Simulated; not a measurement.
**YMgAu: a trial structure relaxed**

Aim: relax YMgAu from this start, KLiTe type (P4/nmm, No. 129), and see where it ends.

Program: an electronic-structure code. Level of theory: DFT PBE, scalar-relativistic, plane waves, PAW. These are calculated values, not measurements.

## 1. The system as given

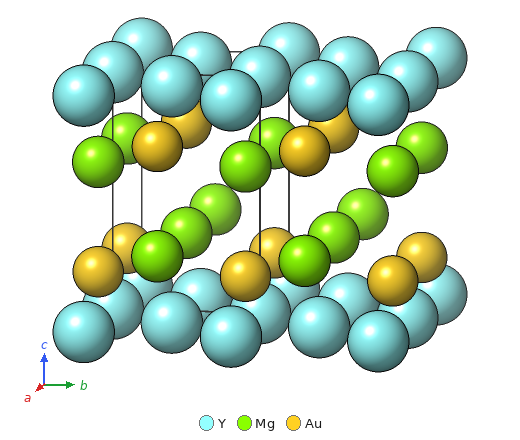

Start, viewed slightly off an axis; yttrium teal, magnesium green, gold amber. 2×2×1 cells are drawn. Atoms on the faces are drawn again on the opposite ones.

As a file:

```cif
data_structure
_symmetry_space_group_name_H-M 'P4/nmm:1'
_symmetry_Int_Tables_number 129
_cell_length_a 4.4264
_cell_length_b 4.4264
_cell_length_c 7.0589
_cell_angle_alpha 90.000
_cell_angle_beta 90.000
_cell_angle_gamma 90.000
_cell_volume 138.30
loop_
_atom_site_label
_atom_site_type_symbol
_atom_site_symmetry_multiplicity
_atom_site_Wyckoff_symbol
_atom_site_fract_x
_atom_site_fract_y
_atom_site_fract_z
_atom_site_occupancy
Y1 Y 2 a 0.00000 0.00000 0.00000 1
Mg1 Mg 2 c 0.50000 0.00000 0.67000 1
Au1 Au 2 c 0.50000 0.00000 0.20560 1
```

## 2. Probe: one point at the start

Input file input.yaml:

```yaml
crystal:
  lattice:
    - [4.4263572141, 0.0, 0.0]
    - [0.0, 4.4263572141, 0.0]
    - [0.0, 0.0, 7.0589375122]
  atoms:
    - { symbol: "Y", position: [0.0, 0.0, 0.0] }
    - { symbol: "Y", position: [0.5, 0.5, 0.0] }
    - { symbol: Mg, position: [0.5, 0.0, 0.67] }
    - { symbol: Mg, position: [0.0, 0.5, 0.33] }
    - { symbol: Au, position: [0.5, 0.0, 0.2056] }
    - { symbol: Au, position: [0.0, 0.5, 0.7944] }
basis:
  ecutwfc: 420
kpoints:
  mp_grid: { grid: [4, 4, 4] }
hamiltonian:
  xc: pbe
scf:
  occupations: { method: gaussian, width: 0.1 }
  lower_state_search: "off"
output:
  forces: true
  stress: true
  eigenvalues: true
```

Run with:

```console
> dft run input.yaml --threads 1 --pin off --max-ram 2560MiB --backend cpu --events-out ev --progress --plain --runs-dir out
```

Standard output, cut to the lines that bear on the results:

```text
Warning: RAYON_NUM_THREADS=1 ignored (pool sized by the plan → 1); use --threads N
[...]
Pseudopotentials: kind: paw
Pseudopotential: Y, paw, valence charge 11, recommended cutoff 420 eV (normal), Y.paw
Pseudopotential: Mg, paw, valence charge 10, recommended cutoff 420 eV (normal), Mg.paw
Pseudopotential: Au, paw, valence charge 19, recommended cutoff 420 eV (normal), Au.paw
Functional definition: PBE
[...]
Crystal: 6 atoms, lattice volume = 138.303 Å³
Basis set: ecut = 420 eV, 2711 PW (Γ), exchange–correlation on 60×60×96 points (8 copies of the dense FFT grid, shifted against one another)
Bands: 48, of which v1, the nominal top of the filled ones, is band 40 counted from 1 (39 counted from 0)
Symmetry: 16 space group operations
[...]
SCF converged after 8 iterations
Free energy (F): -37843.298774 eV
[...]
E sigma→0 (E₀):  -37843.291063 eV
Entropy (-TS):   -0.015423 eV (-2.570 meV/atom)
Fermi energy:    11.448926 eV
[...]
--- Forces (eV/Å), atoms counted from 1 ---
  atom   1  Y      0.00000000     0.00000000    -0.00000000
  atom   2  Y      0.00000000     0.00000000    -0.00000000
  atom   3  Mg     0.00000000     0.00000000    -1.33838429
  atom   4  Mg     0.00000000     0.00000000     1.33838429
  atom   5  Au     0.00000000     0.00000000     3.93167789
  atom   6  Au     0.00000000     0.00000000    -3.93167789
[...]
--- Stress (GPa, compression-positive) ---
       21.762059       0.000000       0.000000
        0.000000      21.762059       0.000000
        0.000000       0.000000      12.936903
  P = ⅓ Tr σ = 18.8203 GPa (188.203 kbar)
--- Band table (eV; the first three rows and the last of 18) ---
[...]
```

Wall time 8.1 s (1 thread of Arm Neoverse V1, shared host); peak memory 0.42 GiB.

Read-out: pressure 18.8 GPa, largest force 3.93 eV/Å, gap on this mesh none (metal). Stress or forces are large, so a loose relaxation on a coarse mesh comes first.

(Continued in part 2 of 4.)
